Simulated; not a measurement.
# CH$_{13}$FO$_{3}$Si$_{4}$: geometry relaxation (part 2 of 3)

The same run, continued: CH$_{13}$FO$_{3}$Si$_{4}$; RKS PBE0-D4/def2-TZVP. The geometry is a transition state displaced along its imaginary mode. The reaction was set up to form Si1–F10 and O2–H9 and to break Si1–O2 and H9–F10 (atoms counted from 1 in the order of the input); sticks are drawn by distance alone.

Geometry of the input (Å):
```
Si -0.1567  0.1766  0.3487
O  1.1843  -0.7514  -0.6765
Si 2.7681  -1.3548  -0.6165
O  -0.2299  1.8145  0.1608
Si -0.9583  2.6782  -1.0338
O  -1.3245  -0.7518  1.0556
Si -2.6809  -1.3817  0.3756
C  1.0552  0.1771  1.8283
H  0.6980  -0.8058  -1.4581
F  -0.8873  -0.0234  -1.1306
H  2.8044  -2.3767  0.4434
H  2.9640  -1.9237  -1.9652
H  3.6643  -0.2171  -0.3441
H  -0.2295  2.5320  -2.3237
H  -2.3864  2.3260  -1.2158
H  -0.8595  4.0926  -0.6002
H  -3.5245  -0.3584  -0.2891
H  -3.4362  -1.9747  1.5039
H  -2.3466  -2.4665  -0.5872
H  1.9857  0.7324  1.6537
H  1.3236  -0.8220  2.1948
H  0.5725  0.6786  2.6759
```

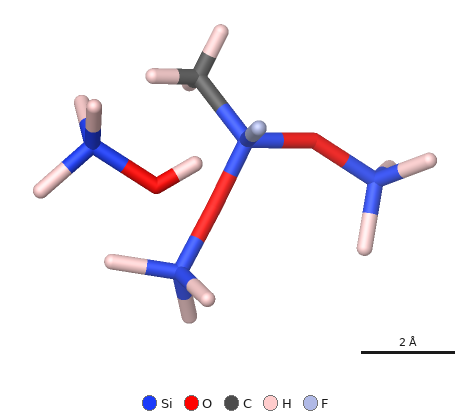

Figure 1. The geometry at step 108 of the log (stick view, seen at an oblique angle).

## Output, continued
```
relax step  70: F+E_penalty+E_count = -41607.55882019 eV  Δ(F+E_penalty+E_count) = -1.882e-4 eV  max|allowed force component| = 9.037e-2 eV/Å  Δτ_max = 0.0692 Å  (31 SCF iters, accepted)
relax step  71: F+E_penalty+E_count = -41607.55902819 eV  Δ(F+E_penalty+E_count) = -2.080e-4 eV  max|allowed force component| = 1.150e-1 eV/Å  Δτ_max = 0.0865 Å  (31 SCF iters, accepted)
relax step  72: F+E_penalty+E_count = -41607.55929622 eV  Δ(F+E_penalty+E_count) = -2.680e-4 eV  max|allowed force component| = 1.253e-1 eV/Å  Δτ_max = 0.0436 Å  (32 SCF iters, accepted)
relax step  73: F+E_penalty+E_count = -41607.55991915 eV  Δ(F+E_penalty+E_count) = -6.229e-4 eV  max|allowed force component| = 1.967e-1 eV/Å  Δτ_max = 0.1904 Å  (31 SCF iters, accepted)
relax step  74: F+E_penalty+E_count = -41607.56063525 eV  Δ(F+E_penalty+E_count) = -7.161e-4 eV  max|allowed force component| = 1.841e-1 eV/Å  Δτ_max = 0.0117 Å  (33 SCF iters, accepted)
relax step  75: F+E_penalty+E_count = -41607.56234620 eV  Δ(F+E_penalty+E_count) = -1.711e-3 eV  max|allowed force component| = 1.032e-1 eV/Å  Δτ_max = 0.0917 Å  (31 SCF iters, accepted)
relax step  76: F+E_penalty+E_count = -41607.56468708 eV  Δ(F+E_penalty+E_count) = -2.341e-3 eV  max|allowed force component| = 9.164e-2 eV/Å  Δτ_max = 0.1936 Å  (29 SCF iters, accepted)
relax step  77: F+E_penalty+E_count = -41607.56594231 eV  Δ(F+E_penalty+E_count) = -1.255e-3 eV  max|allowed force component| = 1.805e-1 eV/Å  Δτ_max = 0.1993 Å  (30 SCF iters, accepted)
relax step  78: F+E_penalty+E_count = -41607.56727896 eV  Δ(F+E_penalty+E_count) = -1.337e-3 eV  max|allowed force component| = 1.241e-1 eV/Å  Δτ_max = 0.0123 Å  (33 SCF iters, accepted)
relax step  79: F+E_penalty+E_count = -41607.56734696 eV  Δ(F+E_penalty+E_count) = -6.800e-5 eV  max|allowed force component| = 1.212e-1 eV/Å  Δτ_max = 0.0025 Å  (25 SCF iters, accepted)
relax step  80: F+E_penalty+E_count = -41607.57006399 eV  Δ(F+E_penalty+E_count) = -2.717e-3 eV  max|allowed force component| = 3.250e-2 eV/Å  Δτ_max = 0.1318 Å  (31 SCF iters, accepted)
relax step  81: F+E_penalty+E_count = -41607.57254633 eV  Δ(F+E_penalty+E_count) = -2.482e-3 eV  max|allowed force component| = 8.325e-2 eV/Å  Δτ_max = 0.1941 Å  (30 SCF iters, accepted)
relax step  82: F+E_penalty+E_count = -41607.57217604 eV  Δ(F+E_penalty+E_count) = +3.703e-4 eV  max|allowed force component| = 2.006e-1 eV/Å  Δτ_max = 0.1948 Å  (30 SCF iters, rejected (line search))
relax step  83: F+E_penalty+E_count = -41607.57529902 eV  Δ(F+E_penalty+E_count) = -2.753e-3 eV  max|allowed force component| = 5.568e-2 eV/Å  Δτ_max = 0.0968 Å  (31 SCF iters, accepted)
relax step  84: F+E_penalty+E_count = -41607.57759764 eV  Δ(F+E_penalty+E_count) = -2.299e-3 eV  max|allowed force component| = 5.190e-2 eV/Å  Δτ_max = 0.0970 Å  (31 SCF iters, accepted)
relax step  85: F+E_penalty+E_count = -41607.58031333 eV  Δ(F+E_penalty+E_count) = -2.716e-3 eV  max|allowed force component| = 1.126e-1 eV/Å  Δτ_max = 0.1464 Å  (31 SCF iters, accepted)
relax step  86: F+E_penalty+E_count = -41607.58183508 eV  Δ(F+E_penalty+E_count) = -1.522e-3 eV  max|allowed force component| = 1.436e-1 eV/Å  Δτ_max = 0.0903 Å  (31 SCF iters, accepted)
relax step  87: F+E_penalty+E_count = -41607.58438770 eV  Δ(F+E_penalty+E_count) = -2.553e-3 eV  max|allowed force component| = 1.248e-1 eV/Å  Δτ_max = 0.0807 Å  (31 SCF iters, accepted)
relax step  88: F+E_penalty+E_count = -41607.58918350 eV  Δ(F+E_penalty+E_count) = -4.796e-3 eV  max|allowed force component| = 1.374e-1 eV/Å  Δτ_max = 0.1965 Å  (30 SCF iters, accepted)
relax step  89: F+E_penalty+E_count = -41607.59040460 eV  Δ(F+E_penalty+E_count) = -1.221e-3 eV  max|allowed force component| = 2.026e-1 eV/Å  Δτ_max = 0.1816 Å  (31 SCF iters, accepted)
relax step  90: F+E_penalty+E_count = -41607.59346469 eV  Δ(F+E_penalty+E_count) = -3.060e-3 eV  max|allowed force component| = 1.415e-1 eV/Å  Δτ_max = 0.0249 Å  (32 SCF iters, accepted)
relax step  91: F+E_penalty+E_count = -41607.59339138 eV  Δ(F+E_penalty+E_count) = +7.331e-5 eV  max|allowed force component| = 9.678e-2 eV/Å  Δτ_max = 0.0923 Å  (31 SCF iters, rejected (line search))
relax step  92: F+E_penalty+E_count = -41607.59653682 eV  Δ(F+E_penalty+E_count) = -3.072e-3 eV  max|allowed force component| = 3.509e-2 eV/Å  Δτ_max = 0.0448 Å  (31 SCF iters, accepted)
relax step  93: F+E_penalty+E_count = -41607.59734109 eV  Δ(F+E_penalty+E_count) = -8.043e-4 eV  max|allowed force component| = 6.310e-2 eV/Å  Δτ_max = 0.0610 Å  (30 SCF iters, accepted)
relax step  94: F+E_penalty+E_count = -41607.59891468 eV  Δ(F+E_penalty+E_count) = -1.574e-3 eV  max|allowed force component| = 6.466e-2 eV/Å  Δτ_max = 0.0889 Å  (31 SCF iters, accepted)
relax step  95: F+E_penalty+E_count = -41607.59998108 eV  Δ(F+E_penalty+E_count) = -1.066e-3 eV  max|allowed force component| = 7.268e-2 eV/Å  Δτ_max = 0.0938 Å  (30 SCF iters, accepted)
relax step  96: F+E_penalty+E_count = -41607.60062706 eV  Δ(F+E_penalty+E_count) = -6.460e-4 eV  max|allowed force component| = 5.261e-2 eV/Å  Δτ_max = 0.0329 Å  (33 SCF iters, accepted)
relax step  97: F+E_penalty+E_count = -41607.60125355 eV  Δ(F+E_penalty+E_count) = -6.265e-4 eV  max|allowed force component| = 3.932e-2 eV/Å  Δτ_max = 0.0439 Å  (32 SCF iters, accepted)
relax step  98: F+E_penalty+E_count = -41607.60164503 eV  Δ(F+E_penalty+E_count) = -3.915e-4 eV  max|allowed force component| = 3.666e-2 eV/Å  Δτ_max = 0.0459 Å  (31 SCF iters, accepted)
relax step  99: F+E_penalty+E_count = -41607.60193223 eV  Δ(F+E_penalty+E_count) = -2.872e-4 eV  max|allowed force component| = 8.614e-2 eV/Å  Δτ_max = 0.1055 Å  (31 SCF iters, accepted)
relax step 100: F+E_penalty+E_count = -41607.60223901 eV  Δ(F+E_penalty+E_count) = -3.068e-4 eV  max|allowed force component| = 6.356e-2 eV/Å  Δτ_max = 0.0266 Å  (32 SCF iters, accepted)
relax step 101: F+E_penalty+E_count = -41607.60261541 eV  Δ(F+E_penalty+E_count) = -3.764e-4 eV  max|allowed force component| = 2.855e-2 eV/Å  Δτ_max = 0.0148 Å  (32 SCF iters, accepted)
relax step 102: F+E_penalty+E_count = -41607.60324361 eV  Δ(F+E_penalty+E_count) = -6.282e-4 eV  max|allowed force component| = 2.460e-2 eV/Å  Δτ_max = 0.0637 Å  (31 SCF iters, accepted)
relax step 103: F+E_penalty+E_count = -41607.60366980 eV  Δ(F+E_penalty+E_count) = -4.262e-4 eV  max|allowed force component| = 6.907e-2 eV/Å  Δτ_max = 0.1062 Å  (31 SCF iters, accepted)
relax step 104: F+E_penalty+E_count = -41607.60396046 eV  Δ(F+E_penalty+E_count) = -2.907e-4 eV  max|allowed force component| = 4.182e-2 eV/Å  Δτ_max = 0.0088 Å  (33 SCF iters, accepted)
relax step 105: F+E_penalty+E_count = -41607.60432090 eV  Δ(F+E_penalty+E_count) = -3.604e-4 eV  max|allowed force component| = 1.541e-2 eV/Å  Δτ_max = 0.0196 Å  (32 SCF iters, accepted)
relax step 106: F+E_penalty+E_count = -41607.60480464 eV  Δ(F+E_penalty+E_count) = -4.837e-4 eV  max|allowed force component| = 2.272e-2 eV/Å  Δτ_max = 0.0733 Å  (30 SCF iters, accepted)
relax step 107: F+E_penalty+E_count = -41607.60494786 eV  Δ(F+E_penalty+E_count) = -1.432e-4 eV  max|allowed force component| = 6.882e-2 eV/Å  Δτ_max = 0.0885 Å  (31 SCF iters, accepted)
relax step 108: F+E_penalty+E_count = -41607.60532076 eV  Δ(F+E_penalty+E_count) = -3.729e-4 eV  max|allowed force component| = 4.467e-2 eV/Å  Δτ_max = 0.0065 Å  (25 SCF iters, accepted)
relax step 109: F+E_penalty+E_count = -41607.60576720 eV  Δ(F+E_penalty+E_count) = -4.464e-4 eV  max|allowed force component| = 1.986e-2 eV/Å  Δτ_max = 0.0263 Å  (32 SCF iters, accepted)
relax step 110: F+E_penalty+E_count = -41607.60665774 eV  Δ(F+E_penalty+E_count) = -8.905e-4 eV  max|allowed force component| = 2.546e-2 eV/Å  Δτ_max = 0.1180 Å  (30 SCF iters, accepted)
relax step 111: F+E_penalty+E_count = -41607.60614590 eV  Δ(F+E_penalty+E_count) = +5.118e-4 eV  max|allowed force component| = 1.245e-1 eV/Å  Δτ_max = 0.1950 Å  (30 SCF iters, rejected (line search))
relax step 112: F+E_penalty+E_count = -41607.60750048 eV  Δ(F+E_penalty+E_count) = -8.427e-4 eV  max|allowed force component| = 5.150e-2 eV/Å  Δτ_max = 0.0959 Å  (31 SCF iters, accepted)
relax step 113: F+E_penalty+E_count = -41607.60797700 eV  Δ(F+E_penalty+E_count) = -4.765e-4 eV  max|allowed force component| = 6.258e-2 eV/Å  Δτ_max = 0.0981 Å  (31 SCF iters, accepted)
relax step 114: F+E_penalty+E_count = -41607.60829223 eV  Δ(F+E_penalty+E_count) = -3.152e-4 eV  max|allowed force component| = 5.741e-2 eV/Å  Δτ_max = 0.0379 Å  (32 SCF iters, accepted)
relax step 115: F+E_penalty+E_count = -41607.60862106 eV  Δ(F+E_penalty+E_count) = -3.288e-4 eV  max|allowed force component| = 4.672e-2 eV/Å  Δτ_max = 0.0389 Å  (31 SCF iters, accepted)
relax step 116: F+E_penalty+E_count = -41607.60877924 eV  Δ(F+E_penalty+E_count) = -1.582e-4 eV  max|allowed force component| = 2.461e-2 eV/Å  Δτ_max = 0.0309 Å  (32 SCF iters, accepted)
relax step 117: F+E_penalty+E_count = -41607.60890562 eV  Δ(F+E_penalty+E_count) = -1.264e-4 eV  max|allowed force component| = 2.316e-2 eV/Å  Δτ_max = 0.0256 Å  (32 SCF iters, accepted)
relax step 118: F+E_penalty+E_count = -41607.60900691 eV  Δ(F+E_penalty+E_count) = -1.013e-4 eV  max|allowed force component| = 2.084e-2 eV/Å  Δτ_max = 0.0216 Å  (32 SCF iters, accepted)
relax step 119: F+E_penalty+E_count = -41607.60909750 eV  Δ(F+E_penalty+E_count) = -9.058e-5 eV  max|allowed force component| = 2.729e-2 eV/Å  Δτ_max = 0.0098 Å  (33 SCF iters, accepted)
relax step 120: F+E_penalty+E_count = -41607.60918653 eV  Δ(F+E_penalty+E_count) = -8.903e-5 eV  max|allowed force component| = 1.856e-2 eV/Å  Δτ_max = 0.0102 Å  (33 SCF iters, accepted)
relax step 121: F+E_penalty+E_count = -41607.60932785 eV  Δ(F+E_penalty+E_count) = -1.413e-4 eV  max|allowed force component| = 1.710e-2 eV/Å  Δτ_max = 0.0266 Å  (32 SCF iters, accepted)
relax step 122: F+E_penalty+E_count = -41607.60944405 eV  Δ(F+E_penalty+E_count) = -1.162e-4 eV  max|allowed force component| = 2.434e-2 eV/Å  Δτ_max = 0.0282 Å  (32 SCF iters, accepted)
relax step 123: F+E_penalty+E_count = -41607.60957961 eV  Δ(F+E_penalty+E_count) = -1.356e-4 eV  max|allowed force component| = 1.845e-2 eV/Å  Δτ_max = 0.0108 Å  (33 SCF iters, accepted)
relax step 124: F+E_penalty+E_count = -41607.60988539 eV  Δ(F+E_penalty+E_count) = -3.058e-4 eV  max|allowed force component| = 2.037e-2 eV/Å  Δτ_max = 0.0443 Å  (31 SCF iters, accepted)
relax step 125: F+E_penalty+E_count = -41607.60996702 eV  Δ(F+E_penalty+E_count) = -8.163e-5 eV  max|allowed force component| = 5.700e-2 eV/Å  Δτ_max = 0.1083 Å  (31 SCF iters, accepted)
relax step 126: F+E_penalty+E_count = -41607.60937080 eV  Δ(F+E_penalty+E_count) = +5.962e-4 eV  max|allowed force component| = 6.503e-2 eV/Å  Δτ_max = 0.0814 Å  (32 SCF iters, rejected (line search))
relax step 127: F+E_penalty+E_count = -41607.61072325 eV  Δ(F+E_penalty+E_count) = -7.562e-4 eV  max|allowed force component| = 2.894e-2 eV/Å  Δτ_max = 0.0400 Å  (31 SCF iters, accepted)
relax step 128: F+E_penalty+E_count = -41607.61105879 eV  Δ(F+E_penalty+E_count) = -3.355e-4 eV  max|allowed force component| = 3.860e-2 eV/Å  Δτ_max = 0.0371 Å  (32 SCF iters, accepted)
relax step 129: F+E_penalty+E_count = -41607.61217639 eV  Δ(F+E_penalty+E_count) = -1.118e-3 eV  max|allowed force component| = 4.765e-2 eV/Å  Δτ_max = 0.0909 Å  (31 SCF iters, accepted)
relax step 130: F+E_penalty+E_count = -41607.61290178 eV  Δ(F+E_penalty+E_count) = -7.254e-4 eV  max|allowed force component| = 5.077e-2 eV/Å  Δτ_max = 0.0505 Å  (31 SCF iters, accepted)
relax step 131: F+E_penalty+E_count = -41607.61364546 eV  Δ(F+E_penalty+E_count) = -7.437e-4 eV  max|allowed force component| = 1.017e-1 eV/Å  Δτ_max = 0.1090 Å  (31 SCF iters, accepted)
relax step 132: F+E_penalty+E_count = -41607.61420744 eV  Δ(F+E_penalty+E_count) = -5.620e-4 eV  max|allowed force component| = 9.501e-2 eV/Å  Δτ_max = 0.0374 Å  (32 SCF iters, accepted)
relax step 133: F+E_penalty+E_count = -41607.61487453 eV  Δ(F+E_penalty+E_count) = -6.671e-4 eV  max|allowed force component| = 6.894e-2 eV/Å  Δτ_max = 0.0080 Å  (26 SCF iters, accepted)
relax step 134: F+E_penalty+E_count = -41607.61531422 eV  Δ(F+E_penalty+E_count) = -4.397e-4 eV  max|allowed force component| = 3.852e-2 eV/Å  Δτ_max = 0.0230 Å  (32 SCF iters, accepted)
relax step 135: F+E_penalty+E_count = -41607.61562493 eV  Δ(F+E_penalty+E_count) = -3.107e-4 eV  max|allowed force component| = 2.422e-2 eV/Å  Δτ_max = 0.0380 Å  (32 SCF iters, accepted)
relax step 136: F+E_penalty+E_count = -41607.61573241 eV  Δ(F+E_penalty+E_count) = -1.075e-4 eV  max|allowed force component| = 1.844e-2 eV/Å  Δτ_max = 0.0516 Å  (31 SCF iters, accepted)
relax step 137: F+E_penalty+E_count = -41607.61432852 eV  Δ(F+E_penalty+E_count) = +1.404e-3 eV  max|allowed force component| = 9.153e-2 eV/Å  Δτ_max = 0.0620 Å  (32 SCF iters, rejected (line search))
relax step 138: F+E_penalty+E_count = -41607.61577335 eV  Δ(F+E_penalty+E_count) = -4.093e-5 eV  max|allowed force component| = 1.840e-2 eV/Å  Δτ_max = 0.0302 Å  (32 SCF iters, accepted)
relax step 139: F+E_penalty+E_count = -41607.61580804 eV  Δ(F+E_penalty+E_count) = -3.470e-5 eV  max|allowed force component| = 1.258e-2 eV/Å  Δτ_max = 0.0104 Å  (34 SCF iters, accepted)
relax step 140: F+E_penalty+E_count = -41607.61583886 eV  Δ(F+E_penalty+E_count) = -3.082e-5 eV  max|allowed force component| = 6.308e-3 eV/Å  Δτ_max = 0.0152 Å  (33 SCF iters, accepted)
relax step 141: F+E_penalty+E_count = -41607.61584930 eV  Δ(F+E_penalty+E_count) = -1.044e-5 eV  max|allowed force component| = 1.490e-2 eV/Å  Δτ_max = 0.0093 Å  (33 SCF iters, accepted)
relax step 142: F+E_penalty+E_count = -41607.61588533 eV  Δ(F+E_penalty+E_count) = -3.603e-5 eV  max|allowed force component| = 9.946e-3 eV/Å  Δτ_max = 0.0094 Å  (33 SCF iters, accepted)
relax step 143: F+E_penalty+E_count = -41607.61590875 eV  Δ(F+E_penalty+E_count) = -2.342e-5 eV  max|allowed force component| = 8.799e-3 eV/Å  Δτ_max = 0.0120 Å  (33 SCF iters, accepted)
relax step 144: F+E_penalty+E_count = -41607.61593056 eV  Δ(F+E_penalty+E_count) = -2.181e-5 eV  max|allowed force component| = 1.081e-2 eV/Å  Δτ_max = 0.0155 Å  (34 SCF iters, accepted)
relax step 145: F+E_penalty+E_count = -41607.61594610 eV  Δ(F+E_penalty+E_count) = -1.554e-5 eV  max|allowed force component| = 8.093e-3 eV/Å  Δτ_max = 0.0118 Å  (33 SCF iters, accepted)
these checks for a lower state are left out or cut short: starts, cluster_reference, orbital_swaps, neighbouring_geometries, increment
2433 factors; their error is unknown
mean field evaluation 1024: about -41607.0593 eV, gradient 2.7e-1 eV
mean field -41607.05958836 eV, -1529.0312375945 hartree, gradient 1.1e-5 eV, S^2 0.000000; 0 other end points of the search recorded, 0 dependent functions left out
the calculation of the forces begins
reference -41607.05964055 eV, -1529.0312395123 hartree; 54, 54 occupied and 327, 327 virtual orbitals, 2433 factors
relax step 146: F+E_penalty+E_count = -41607.61595558 eV  Δ(F+E_penalty+E_count) = -9.476e-6 eV  max|allowed force component| = 4.335e-3 eV/Å  Δτ_max = 0.0080 Å  (25 SCF iters, accepted)
```

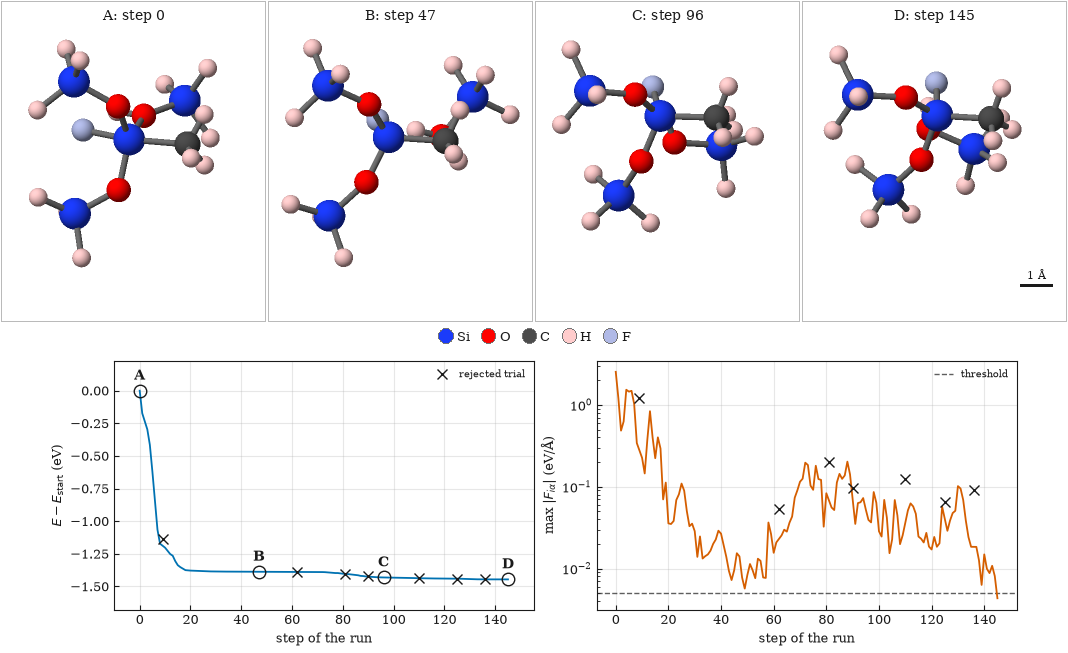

Figure 2. Frames of the relaxation (ball-and-stick view, seen at a tilt) above the curves, on which the letters mark them (the first geometry is step 0 here and step 1 in the log).

The PBE0-D4/def2-TZVP run behind this (22 atoms in its input) took 6.7 min of wall time on one NVIDIA H100 GPU, with 5 threads of AMD EPYC 7R13. Command: `dft run in.yaml --threads 5 --pin off --events-out ev --progress --plain --max-ram 66560MiB --backend cuda --devices 0, --max-vram 37GiB`. The host and GPU were shared, so the time is rough. The program was a development build.
